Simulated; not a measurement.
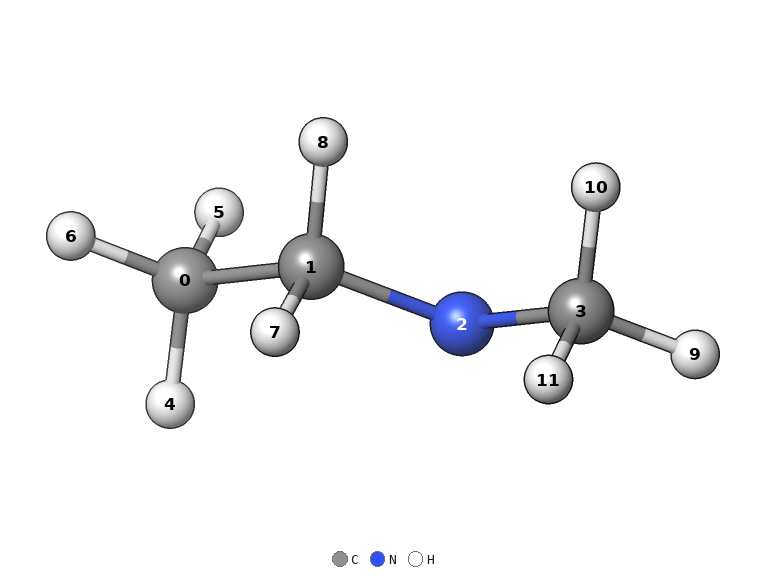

The picture shows the input geometry. Atoms are numbered from 0, in the order of the input.

The calculation was set up as follows.

```yaml
crystal:
  periodic: [false, false, false]
  atoms:
    - {symbol: C, position_ang: [-1.555872, 0.530796, 0.801528]}
    - {symbol: C, position_ang: [-0.437546, -0.252640, 0.147433]}
    - {symbol: N, position_ang: [0.682939, 0.574877, -0.174287]}
    - {symbol: C, position_ang: [1.738272, -0.160744, -0.791790]}
    - {symbol: H, position_ang: [-1.906263, 1.324116, 0.138613]}
    - {symbol: H, position_ang: [-1.206673, 0.996340, 1.725096]}
    - {symbol: H, position_ang: [-2.401526, -0.118359, 1.040082]}
    - {symbol: H, position_ang: [-0.799853, -0.751092, -0.768781]}
    - {symbol: H, position_ang: [-0.107696, -1.076202, 0.804873]}
    - {symbol: H, position_ang: [2.583214, 0.491234, -1.017374]}
    - {symbol: H, position_ang: [2.088302, -0.980096, -0.144152]}
    - {symbol: H, position_ang: [1.399901, -0.633527, -1.727341]}
basis:
  gaussian: {orbitals: "6-31G*"}
magnetization: {spin_polarized: true, initial_magnetization: 1}
hamiltonian: {xc: {name: r2SCAN}, dispersion: d4}
md: {timestep: 0.5 fs, n_steps: 20, ensemble: nvt_langevin, temperature: 700, initial_velocities: maxwell_boltzmann, friction: 0.01, seed: 223}
```

It was started with:

```sh
dft run in.yaml --threads 4 --pin off --events-out ev --progress --plain --max-ram 10444MiB
```

Output (its end):

```
mean field -4726.39953482 eV, -173.6919792360 hartree, gradient 4.5e-5 eV, S^2 0.755751; 1 other end points of the search recorded, 0 dependent functions left out
the calculation of the forces begins
reference -4726.39954235 eV, -173.6919795125 hartree; 17, 16 occupied and 59, 60 virtual orbitals, 1037 factors
md step    20: t =    10.00 fs  T =   396.8 K  F+E_penalty+E_count = -4726.44396751 eV  E_kin = 0.615478 eV  (34 SCF iters)
Total energy: -4726.44397503 eV, -173.6936123837 hartree
Atom 0 at    -1.616518     0.525414     0.786451 Å, force     1.018808    -0.359958     2.287828 eV/Å
Atom 1 at    -0.410802    -0.236544     0.215097 Å, force    -1.372214     0.541152    -1.790972 eV/Å
Atom 2 at     0.656983     0.593828    -0.172271 Å, force     2.125692     0.285435    -0.138562 eV/Å
Atom 3 at     1.808193    -0.121265    -0.798169 Å, force    -1.746021    -0.647520    -0.090169 eV/Å
Atom 4 at    -2.062756     1.241846     0.109192 Å, force    -0.246963     0.048510    -0.294106 eV/Å
Atom 5 at    -1.221055     1.099725     1.702100 Å, force    -0.657966    -0.583983    -1.156289 eV/Å
Atom 6 at    -2.330883    -0.242521     1.196947 Å, force     0.211924     0.871709    -0.580819 eV/Å
Atom 7 at    -0.655118    -0.653912    -0.784028 Å, force    -0.699283    -0.481470     0.083421 eV/Å
Atom 8 at    -0.253360    -1.096219     0.829833 Å, force     0.912130    -0.928103     0.790798 eV/Å
Atom 9 at     2.558877     0.590400    -1.083121 Å, force     0.572341     0.489719     0.069085 eV/Å
Atom 10 at     2.233852    -0.944683    -0.190534 Å, force    -0.069437     0.327741     0.168439 eV/Å
Atom 11 at     1.490777    -0.637209    -1.755032 Å, force    -0.049010     0.436767     0.651346 eV/Å
Dipole moment:     0.016165    -0.338963    -0.053120 e Å
```

The run converged.

The run behind this (12 atoms in its input) took 25 s on 4 threads of Intel Xeon Platinum 8559C. The host was shared, and the program was a development build.
